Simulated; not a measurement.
# GeH₅ClO₂: molecular dynamics (part 1 of 3)

- system: GeH₅ClO₂
- method: RKS r2SCAN-D4/def2-SVP

It belongs to a series of runs on one base structure; here: dynamics from the highest image of the converged band. Figures and captions count atoms from 1; the log counts them from 0 in places.

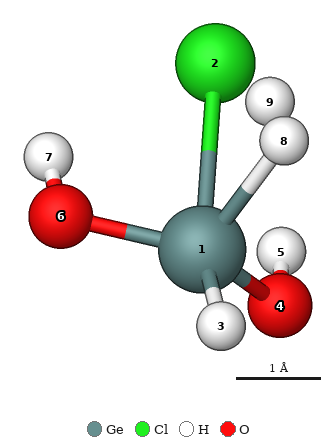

Fig. 1: The structure as given in the input (ball-and-stick view, seen at a tilt; atoms are numbered from 1 in the order of the input). Sticks mark near contacts. Bond lengths as drawn: Cl–Ge 2.70 Å, Ge–H 1.53 to 1.87 Å, Ge–O 1.75 Å and H–O 0.97 Å.

Input
```yaml
crystal:
  periodic: [false, false, false]
  atoms:
    - { symbol: Ge, position_ang: [0.101269, 0.131973, -0.321622] }
    - { symbol: Cl, position_ang: [-1.293239, 0.582047, 1.941038] }
    - { symbol: H, position_ang: [1.317799, 0.047208, -1.239174] }
    - { symbol: O, position_ang: [-0.854175, 1.46977, -0.913753] }
    - { symbol: H, position_ang: [-1.548156, 1.663177, -0.257211] }
    - { symbol: O, position_ang: [-0.408654, -1.51659, -0.044564] }
    - { symbol: H, position_ang: [-1.075605, -1.510084, 0.666486] }
    - { symbol: H, position_ang: [1.247607, 0.700638, 1.043157] }
    - { symbol: H, position_ang: [0.512453, 0.723662, 1.508442] }
basis:
  gaussian: { orbitals: def2-SVP }
hamiltonian:
  xc: r2scan
  dispersion: d4
md:
  timestep: 0.5
  n_steps: 200
  ensemble: nve
  temperature: 300.0
  initial_velocities: maxwell_boltzmann
  seed: 2294
```

Run on 4 threads of Arm Neoverse V1, 24 GiB of memory available, shared host.

Command:
```bash
dft run input.yaml --threads 4 --pin off --max-ram 5120MiB --backend cpu --events-out ev --progress --plain --runs-dir out
```

Output
```
Engine: dft, aarch64-unknown-linux-gnu
Functional definition: r2SCAN
  parameter k0 = 0.174
  parameter k1 = 0.065
  parameter a1 = 4.9479
  exchange = r2scan_x(k0 = k0, k1 = k1, a1 = a1)
  correlation = r2scan_c
1122 factors; their error is unknown
mean field evaluation 1: about -73190.4863 eV, gradient 7.2e1 eV
mean field evaluation 2: about -73146.9927 eV, gradient 1.6e2 eV
mean field evaluation 4: about -73199.1491 eV, gradient 5.8e0 eV
mean field evaluation 8: about -73199.1838 eV, gradient 1.2e-1 eV
mean field evaluation 16: about -73199.1838 eV, gradient 7.8e-6 eV
mean field -73199.18380186 eV, -2690.0203885294 hartree, gradient 7.9e-6 eV, S^2 0.000000; 0 other end points of the search recorded, 0 dependent functions left out
the calculation of the forces begins
reference -73199.18381047 eV, -2690.0203888459 hartree; 35, 35 occupied and 68, 68 virtual orbitals, 1122 factors
md step     0: t =     0.00 fs  T =   300.0 K  F+E_penalty+E_count = -73199.22807728 eV  E_kin = 0.271446 eV  conserved = -73198.95663128 eV  (29 SCF iters)
these checks for a lower state are left out or cut short: starts, cluster_reference, orbital_swaps, neighbouring_geometries, increment
1122 factors; their error is unknown
mean field -73199.17668910 eV, -2690.0201271406 hartree, gradient 1.3e-5 eV, S^2 0.000000; 0 other end points of the search recorded, 0 dependent functions left out
the calculation of the forces begins
reference -73199.17669772 eV, -2690.0201274573 hartree; 35, 35 occupied and 68, 68 virtual orbitals, 1122 factors
md step     1: t =     0.50 fs  T =   292.3 K  F+E_penalty+E_count = -73199.22102162 eV  E_kin = 0.264524 eV  conserved = -73198.95649781 eV  (31 SCF iters)
[... from here on the SCF iterations and repeated set-up lines of each step are left out, up to the last step ...]
md step     2: t =     1.00 fs  T =   271.3 K  F+E_penalty+E_count = -73199.20160461 eV  E_kin = 0.245455 eV  conserved = -73198.95614931 eV  (32 SCF iters)
md step     3: t =     1.50 fs  T =   242.7 K  F+E_penalty+E_count = -73199.17533287 eV  E_kin = 0.219611 eV  conserved = -73198.95572225 eV  (32 SCF iters)
md step     4: t =     2.00 fs  T =   214.0 K  F+E_penalty+E_count = -73199.14900031 eV  E_kin = 0.193653 eV  conserved = -73198.95534705 eV  (32 SCF iters)
md step     5: t =     2.50 fs  T =   191.7 K  F+E_penalty+E_count = -73199.12858457 eV  E_kin = 0.173459 eV  conserved = -73198.95512545 eV  (31 SCF iters)
md step     6: t =     3.00 fs  T =   179.6 K  F+E_penalty+E_count = -73199.11760886 eV  E_kin = 0.162493 eV  conserved = -73198.95511571 eV  (31 SCF iters)
md step     7: t =     3.50 fs  T =   177.8 K  F+E_penalty+E_count = -73199.11621648 eV  E_kin = 0.160895 eV  conserved = -73198.95532143 eV  (32 SCF iters)
md step     8: t =     4.00 fs  T =   182.9 K  F+E_penalty+E_count = -73199.12117821 eV  E_kin = 0.165504 eV  conserved = -73198.95567397 eV  (32 SCF iters)
md step     9: t =     4.50 fs  T =   189.0 K  F+E_penalty+E_count = -73199.12704773 eV  E_kin = 0.171016 eV  conserved = -73198.95603188 eV  (32 SCF iters)
md step    10: t =     5.00 fs  T =   190.3 K  F+E_penalty+E_count = -73199.12840844 eV  E_kin = 0.172189 eV  conserved = -73198.95621963 eV  (31 SCF iters)
md step    11: t =     5.50 fs  T =   183.9 K  F+E_penalty+E_count = -73199.12254410 eV  E_kin = 0.166423 eV  conserved = -73198.95612107 eV  (32 SCF iters)
md step    12: t =     6.00 fs  T =   171.7 K  F+E_penalty+E_count = -73199.11110118 eV  E_kin = 0.155316 eV  conserved = -73198.95578525 eV  (32 SCF iters)
md step    13: t =     6.50 fs  T =   158.9 K  F+E_penalty+E_count = -73199.09920535 eV  E_kin = 0.143760 eV  conserved = -73198.95544580 eV  (31 SCF iters)
md step    14: t =     7.00 fs  T =   150.9 K  F+E_penalty+E_count = -73199.09191749 eV  E_kin = 0.136555 eV  conserved = -73198.95536241 eV  (31 SCF iters)
md step    15: t =     7.50 fs  T =   149.0 K  F+E_penalty+E_count = -73199.09040780 eV  E_kin = 0.134812 eV  conserved = -73198.95559572 eV  (32 SCF iters)
md step    16: t =     8.00 fs  T =   149.3 K  F+E_penalty+E_count = -73199.09107023 eV  E_kin = 0.135116 eV  conserved = -73198.95595432 eV  (31 SCF iters)
md step    17: t =     8.50 fs  T =   146.1 K  F+E_penalty+E_count = -73199.08832492 eV  E_kin = 0.132150 eV  conserved = -73198.95617510 eV  (31 SCF iters)
md step    18: t =     9.00 fs  T =   135.3 K  F+E_penalty+E_count = -73199.07857281 eV  E_kin = 0.122449 eV  conserved = -73198.95612350 eV  (30 SCF iters)
md step    19: t =     9.50 fs  T =   117.7 K  F+E_penalty+E_count = -73199.06233733 eV  E_kin = 0.106494 eV  conserved = -73198.95584308 eV  (32 SCF iters)
md step    20: t =    10.00 fs  T =    97.6 K  F+E_penalty+E_count = -73199.04374980 eV  E_kin = 0.088276 eV  conserved = -73198.95547393 eV  (31 SCF iters)
md step    21: t =    10.50 fs  T =    81.0 K  F+E_penalty+E_count = -73199.02845712 eV  E_kin = 0.073297 eV  conserved = -73198.95515997 eV  (31 SCF iters)
md step    22: t =    11.00 fs  T =    73.3 K  F+E_penalty+E_count = -73199.02135431 eV  E_kin = 0.066354 eV  conserved = -73198.95500071 eV  (32 SCF iters)
md step    23: t =    11.50 fs  T =    77.3 K  F+E_penalty+E_count = -73199.02495534 eV  E_kin = 0.069915 eV  conserved = -73198.95504060 eV  (31 SCF iters)
md step    24: t =    12.00 fs  T =    92.1 K  F+E_penalty+E_count = -73199.03863610 eV  E_kin = 0.083363 eV  conserved = -73198.95527294 eV  (32 SCF iters)
md step    25: t =    12.50 fs  T =   113.9 K  F+E_penalty+E_count = -73199.05873939 eV  E_kin = 0.103099 eV  conserved = -73198.95564059 eV  (32 SCF iters)
md step    26: t =    13.00 fs  T =   136.5 K  F+E_penalty+E_count = -73199.07952900 eV  E_kin = 0.123495 eV  conserved = -73198.95603445 eV  (32 SCF iters)
md step    27: t =    13.50 fs  T =   153.2 K  F+E_penalty+E_count = -73199.09496433 eV  E_kin = 0.138657 eV  conserved = -73198.95630692 eV  (32 SCF iters)
md step    28: t =    14.00 fs  T =   159.9 K  F+E_penalty+E_count = -73199.10101017 eV  E_kin = 0.144685 eV  conserved = -73198.95632512 eV  (32 SCF iters)
md step    29: t =    14.50 fs  T =   156.4 K  F+E_penalty+E_count = -73199.09761834 eV  E_kin = 0.141557 eV  conserved = -73198.95606119 eV  (32 SCF iters)
md step    30: t =    15.00 fs  T =   147.4 K  F+E_penalty+E_count = -73199.08901940 eV  E_kin = 0.133358 eV  conserved = -73198.95566176 eV  (31 SCF iters)
md step    31: t =    15.50 fs  T =   139.3 K  F+E_penalty+E_count = -73199.08141051 eV  E_kin = 0.126021 eV  conserved = -73198.95538904 eV  (32 SCF iters)
md step    32: t =    16.00 fs  T =   136.6 K  F+E_penalty+E_count = -73199.07902703 eV  E_kin = 0.123603 eV  conserved = -73198.95542364 eV  (32 SCF iters)
md step    33: t =    16.50 fs  T =   139.0 K  F+E_penalty+E_count = -73199.08148348 eV  E_kin = 0.125778 eV  conserved = -73198.95570542 eV  (32 SCF iters)
md step    34: t =    17.00 fs  T =   142.2 K  F+E_penalty+E_count = -73199.08462624 eV  E_kin = 0.128630 eV  conserved = -73198.95599617 eV  (32 SCF iters)
md step    35: t =    17.50 fs  T =   141.4 K  F+E_penalty+E_count = -73199.08402849 eV  E_kin = 0.127940 eV  conserved = -73198.95608887 eV  (32 SCF iters)
md step    36: t =    18.00 fs  T =   135.0 K  F+E_penalty+E_count = -73199.07813649 eV  E_kin = 0.122194 eV  conserved = -73198.95594262 eV  (32 SCF iters)
md step    37: t =    18.50 fs  T =   125.3 K  F+E_penalty+E_count = -73199.06901344 eV  E_kin = 0.113352 eV  conserved = -73198.95566099 eV  (29 SCF iters)
md step    38: t =    19.00 fs  T =   116.6 K  F+E_penalty+E_count = -73199.06088583 eV  E_kin = 0.105496 eV  conserved = -73198.95538960 eV  (31 SCF iters)
md step    39: t =    19.50 fs  T =   113.5 K  F+E_penalty+E_count = -73199.05793188 eV  E_kin = 0.102694 eV  conserved = -73198.95523833 eV  (32 SCF iters)
md step    40: t =    20.00 fs  T =   118.6 K  F+E_penalty+E_count = -73199.06252913 eV  E_kin = 0.107276 eV  conserved = -73198.95525296 eV  (32 SCF iters)
md step    41: t =    20.50 fs  T =   131.6 K  F+E_penalty+E_count = -73199.07445416 eV  E_kin = 0.119029 eV  conserved = -73198.95542493 eV  (32 SCF iters)
md step    42: t =    21.00 fs  T =   149.5 K  F+E_penalty+E_count = -73199.09097038 eV  E_kin = 0.135264 eV  conserved = -73198.95570671 eV  (31 SCF iters)
md step    43: t =    21.50 fs  T =   167.5 K  F+E_penalty+E_count = -73199.10756834 eV  E_kin = 0.151542 eV  conserved = -73198.95602603 eV  (32 SCF iters)
md step    44: t =    22.00 fs  T =   180.0 K  F+E_penalty+E_count = -73199.11915435 eV  E_kin = 0.162864 eV  conserved = -73198.95629039 eV  (31 SCF iters)
md step    45: t =    22.50 fs  T =   182.5 K  F+E_penalty+E_count = -73199.12156907 eV  E_kin = 0.165172 eV  conserved = -73198.95639728 eV  (32 SCF iters)
md step    46: t =    23.00 fs  T =   173.5 K  F+E_penalty+E_count = -73199.11321353 eV  E_kin = 0.156945 eV  conserved = -73198.95626845 eV  (32 SCF iters)
md step    47: t =    23.50 fs  T =   155.1 K  F+E_penalty+E_count = -73199.09621358 eV  E_kin = 0.140304 eV  conserved = -73198.95590963 eV  (31 SCF iters)
md step    48: t =    24.00 fs  T =   133.5 K  F+E_penalty+E_count = -73199.07622236 eV  E_kin = 0.120766 eV  conserved = -73198.95545605 eV  (31 SCF iters)
md step    49: t =    24.50 fs  T =   116.2 K  F+E_penalty+E_count = -73199.06025877 eV  E_kin = 0.105126 eV  conserved = -73198.95513310 eV  (31 SCF iters)
md step    50: t =    25.00 fs  T =   108.5 K  F+E_penalty+E_count = -73199.05328229 eV  E_kin = 0.098172 eV  conserved = -73198.95511053 eV  (32 SCF iters)
md step    51: t =    25.50 fs  T =   110.8 K  F+E_penalty+E_count = -73199.05566218 eV  E_kin = 0.100295 eV  conserved = -73198.95536757 eV  (31 SCF iters)
md step    52: t =    26.00 fs  T =   119.1 K  F+E_penalty+E_count = -73199.06347479 eV  E_kin = 0.107763 eV  conserved = -73198.95571151 eV  (32 SCF iters)
md step    53: t =    26.50 fs  T =   127.6 K  F+E_penalty+E_count = -73199.07136091 eV  E_kin = 0.115428 eV  conserved = -73198.95593291 eV  (32 SCF iters)
md step    54: t =    27.00 fs  T =   132.4 K  F+E_penalty+E_count = -73199.07571467 eV  E_kin = 0.119776 eV  conserved = -73198.95593895 eV  (32 SCF iters)
md step    55: t =    27.50 fs  T =   133.1 K  F+E_penalty+E_count = -73199.07620189 eV  E_kin = 0.120432 eV  conserved = -73198.95577014 eV  (31 SCF iters)
md step    56: t =    28.00 fs  T =   132.3 K  F+E_penalty+E_count = -73199.07525782 eV  E_kin = 0.119723 eV  conserved = -73198.95553525 eV  (29 SCF iters)
md step    57: t =    28.50 fs  T =   133.9 K  F+E_penalty+E_count = -73199.07645519 eV  E_kin = 0.121111 eV  conserved = -73198.95534435 eV  (31 SCF iters)
md step    58: t =    29.00 fs  T =   140.9 K  F+E_penalty+E_count = -73199.08277800 eV  E_kin = 0.127507 eV  conserved = -73198.95527092 eV  (32 SCF iters)
md step    59: t =    29.50 fs  T =   154.8 K  F+E_penalty+E_count = -73199.09541877 eV  E_kin = 0.140075 eV  conserved = -73198.95534328 eV  (31 SCF iters)
md step    60: t =    30.00 fs  T =   174.3 K  F+E_penalty+E_count = -73199.11329449 eV  E_kin = 0.157748 eV  conserved = -73198.95554667 eV  (32 SCF iters)
md step    61: t =    30.50 fs  T =   196.1 K  F+E_penalty+E_count = -73199.13327826 eV  E_kin = 0.177452 eV  conserved = -73198.95582578 eV  (32 SCF iters)
md step    62: t =    31.00 fs  T =   215.5 K  F+E_penalty+E_count = -73199.15109946 eV  E_kin = 0.195010 eV  conserved = -73198.95608914 eV  (31 SCF iters)
md step    63: t =    31.50 fs  T =   228.3 K  F+E_penalty+E_count = -73199.16282378 eV  E_kin = 0.206604 eV  conserved = -73198.95622013 eV  (31 SCF iters)
md step    64: t =    32.00 fs  T =   232.7 K  F+E_penalty+E_count = -73199.16666720 eV  E_kin = 0.210550 eV  conserved = -73198.95611725 eV  (31 SCF iters)
md step    65: t =    32.50 fs  T =   230.7 K  F+E_penalty+E_count = -73199.16450739 eV  E_kin = 0.208747 eV  conserved = -73198.95576023 eV  (32 SCF iters)
md step    66: t =    33.00 fs  T =   228.5 K  F+E_penalty+E_count = -73199.16206611 eV  E_kin = 0.206791 eV  conserved = -73198.95527541 eV  (31 SCF iters)
md step    67: t =    33.50 fs  T =   234.3 K  F+E_penalty+E_count = -73199.16687223 eV  E_kin = 0.211956 eV  conserved = -73198.95491586 eV  (32 SCF iters)
md step    68: t =    34.00 fs  T =   253.7 K  F+E_penalty+E_count = -73199.18442030 eV  E_kin = 0.229511 eV  conserved = -73198.95490961 eV  (31 SCF iters)
md step    69: t =    34.50 fs  T =   286.8 K  F+E_penalty+E_count = -73199.21481584 eV  E_kin = 0.259541 eV  conserved = -73198.95527453 eV  (32 SCF iters)
md step    70: t =    35.00 fs  T =   328.0 K  F+E_penalty+E_count = -73199.25254411 eV  E_kin = 0.296749 eV  conserved = -73198.95579478 eV  (31 SCF iters)
md step    71: t =    35.50 fs  T =   368.6 K  F+E_penalty+E_count = -73199.28967005 eV  E_kin = 0.333476 eV  conserved = -73198.95619375 eV  (31 SCF iters)
md step    72: t =    36.00 fs  T =   402.0 K  F+E_penalty+E_count = -73199.32001184 eV  E_kin = 0.363694 eV  conserved = -73198.95631778 eV  (30 SCF iters)
md step    73: t =    36.50 fs  T =   425.9 K  F+E_penalty+E_count = -73199.34156214 eV  E_kin = 0.385377 eV  conserved = -73198.95618564 eV  (31 SCF iters)
md step    74: t =    37.00 fs  T =   442.5 K  F+E_penalty+E_count = -73199.35632322 eV  E_kin = 0.400401 eV  conserved = -73198.95592267 eV  (30 SCF iters)
md step    75: t =    37.50 fs  T =   456.2 K  F+E_penalty+E_count = -73199.36844697 eV  E_kin = 0.412773 eV  conserved = -73198.95567435 eV  (30 SCF iters)
md step    76: t =    38.00 fs  T =   471.3 K  F+E_penalty+E_count = -73199.38196468 eV  E_kin = 0.426406 eV  conserved = -73198.95555911 eV  (30 SCF iters)
md step    77: t =    38.50 fs  T =   489.9 K  F+E_penalty+E_count = -73199.39892709 eV  E_kin = 0.443283 eV  conserved = -73198.95564390 eV  (30 SCF iters)
md step    78: t =    39.00 fs  T =   511.0 K  F+E_penalty+E_count = -73199.41833915 eV  E_kin = 0.462397 eV  conserved = -73198.95594210 eV  (31 SCF iters)
md step    79: t =    39.50 fs  T =   530.1 K  F+E_penalty+E_count = -73199.43603472 eV  E_kin = 0.479640 eV  conserved = -73198.95639517 eV  (30 SCF iters)
md step    80: t =    40.00 fs  T =   540.3 K  F+E_penalty+E_count = -73199.44569563 eV  E_kin = 0.488836 eV  conserved = -73198.95685921 eV  (30 SCF iters)
md step    81: t =    40.50 fs  T =   535.0 K  F+E_penalty+E_count = -73199.44117369 eV  E_kin = 0.484057 eV  conserved = -73198.95711665 eV  (30 SCF iters, 3 dispersion substeps)
md step    82: t =    41.00 fs  T =   511.6 K  F+E_penalty+E_count = -73199.41985684 eV  E_kin = 0.462920 eV  conserved = -73198.95693714 eV  (30 SCF iters, 3 dispersion substeps)
md step    83: t =    41.50 fs  T =   474.9 K  F+E_penalty+E_count = -73199.38594498 eV  E_kin = 0.429708 eV  conserved = -73198.95623743 eV  (30 SCF iters, 3 dispersion substeps)
md step    84: t =    42.00 fs  T =   437.8 K  F+E_penalty+E_count = -73199.35134428 eV  E_kin = 0.396113 eV  conserved = -73198.95523114 eV  (30 SCF iters, 3 dispersion substeps)
md step    85: t =    42.50 fs  T =   417.4 K  F+E_penalty+E_count = -73199.33210669 eV  E_kin = 0.377702 eV  conserved = -73198.95440443 eV  (31 SCF iters, 3 dispersion substeps)
md step    86: t =    43.00 fs  T =   427.5 K  F+E_penalty+E_count = -73199.34102856 eV  E_kin = 0.386795 eV  conserved = -73198.95423364 eV  (30 SCF iters, 3 dispersion substeps)
md step    87: t =    43.50 fs  T =   470.6 K  F+E_penalty+E_count = -73199.38068128 eV  E_kin = 0.425851 eV  conserved = -73198.95483012 eV  (31 SCF iters, 3 dispersion substeps)
md step    88: t =    44.00 fs  T =   537.1 K  F+E_penalty+E_count = -73199.44185251 eV  E_kin = 0.485981 eV  conserved = -73198.95587125 eV  (31 SCF iters, 3 dispersion substeps)
md step    89: t =    44.50 fs  T =   609.5 K  F+E_penalty+E_count = -73199.50838573 eV  E_kin = 0.551532 eV  conserved = -73198.95685353 eV  (30 SCF iters, 3 dispersion substeps)
md step    90: t =    45.00 fs  T =   671.2 K  F+E_penalty+E_count = -73199.56474746 eV  E_kin = 0.607332 eV  conserved = -73198.95741542 eV  (31 SCF iters, 3 dispersion substeps)
md step    91: t =    45.50 fs  T =   711.9 K  F+E_penalty+E_count = -73199.60159767 eV  E_kin = 0.644120 eV  conserved = -73198.95747768 eV  (31 SCF iters, 3 dispersion substeps)
md step    92: t =    46.00 fs  T =   729.4 K  F+E_penalty+E_count = -73199.61719546 eV  E_kin = 0.660018 eV  conserved = -73198.95717735 eV  (30 SCF iters, 3 dispersion substeps)
md step    93: t =    46.50 fs  T =   728.0 K  F+E_penalty+E_count = -73199.61546984 eV  E_kin = 0.658740 eV  conserved = -73198.95672946 eV  (30 SCF iters, 3 dispersion substeps)
md step    94: t =    47.00 fs  T =   714.5 K  F+E_penalty+E_count = -73199.60278696 eV  E_kin = 0.646468 eV  conserved = -73198.95631893 eV  (32 SCF iters, 3 dispersion substeps)
md step    95: t =    47.50 fs  T =   695.2 K  F+E_penalty+E_count = -73199.58509622 eV  E_kin = 0.629045 eV  conserved = -73198.95605137 eV  (30 SCF iters, 3 dispersion substeps)
md step    96: t =    48.00 fs  T =   674.5 K  F+E_penalty+E_count = -73199.56627571 eV  E_kin = 0.610331 eV  conserved = -73198.95594486 eV  (31 SCF iters, 3 dispersion substeps)
md step    97: t =    48.50 fs  T =   654.2 K  F+E_penalty+E_count = -73199.54787029 eV  E_kin = 0.591935 eV  conserved = -73198.95593539 eV  (31 SCF iters, 3 dispersion substeps)
md step    98: t =    49.00 fs  T =   634.7 K  F+E_penalty+E_count = -73199.53013828 eV  E_kin = 0.574246 eV  conserved = -73198.95589196 eV  (32 SCF iters, 3 dispersion substeps)
md step    99: t =    49.50 fs  T =   617.1 K  F+E_penalty+E_count = -73199.51403260 eV  E_kin = 0.558347 eV  conserved = -73198.95568549 eV  (31 SCF iters, 3 dispersion substeps)
md step   100: t =    50.00 fs  T =   605.4 K  F+E_penalty+E_count = -73199.50307715 eV  E_kin = 0.547784 eV  conserved = -73198.95529282 eV  (31 SCF iters, 3 dispersion substeps)
md step   101: t =    50.50 fs  T =   606.4 K  F+E_penalty+E_count = -73199.50353847 eV  E_kin = 0.548657 eV  conserved = -73198.95488161 eV  (31 SCF iters, 3 dispersion substeps)
md step   102: t =    51.00 fs  T =   626.6 K  F+E_penalty+E_count = -73199.52174120 eV  E_kin = 0.566989 eV  conserved = -73198.95475257 eV  (31 SCF iters, 3 dispersion substeps)
md step   103: t =    51.50 fs  T =   668.0 K  F+E_penalty+E_count = -73199.55957286 eV  E_kin = 0.604463 eV  conserved = -73198.95510960 eV  (31 SCF iters, 3 dispersion substeps)
md step   104: t =    52.00 fs  T =   724.6 K  F+E_penalty+E_count = -73199.61154133 eV  E_kin = 0.655668 eV  conserved = -73198.95587374 eV  (29 SCF iters, 3 dispersion substeps)
md step   105: t =    52.50 fs  T =   783.9 K  F+E_penalty+E_count = -73199.66601200 eV  E_kin = 0.709256 eV  conserved = -73198.95675638 eV  (31 SCF iters, 3 dispersion substeps)
md step   106: t =    53.00 fs  T =   831.3 K  F+E_penalty+E_count = -73199.70962108 eV  E_kin = 0.752139 eV  conserved = -73198.95748175 eV  (31 SCF iters, 3 dispersion substeps)
md step   107: t =    53.50 fs  T =   855.2 K  F+E_penalty+E_count = -73199.73167216 eV  E_kin = 0.773772 eV  conserved = -73198.95790005 eV  (30 SCF iters, 3 dispersion substeps)
md step   108: t =    54.00 fs  T =   849.7 K  F+E_penalty+E_count = -73199.72675264 eV  E_kin = 0.768839 eV  conserved = -73198.95791353 eV  (30 SCF iters, 3 dispersion substeps)
md step   109: t =    54.50 fs  T =   816.7 K  F+E_penalty+E_count = -73199.69634595 eV  E_kin = 0.738942 eV  conserved = -73198.95740401 eV  (30 SCF iters, 3 dispersion substeps)
```

Timing: the r2SCAN-D4/def2-SVP dynamics run behind this (9 atoms in its input) took 7 min of wall time on 4 threads of Arm Neoverse V1. The machine was shared with other jobs. The program was a development build.
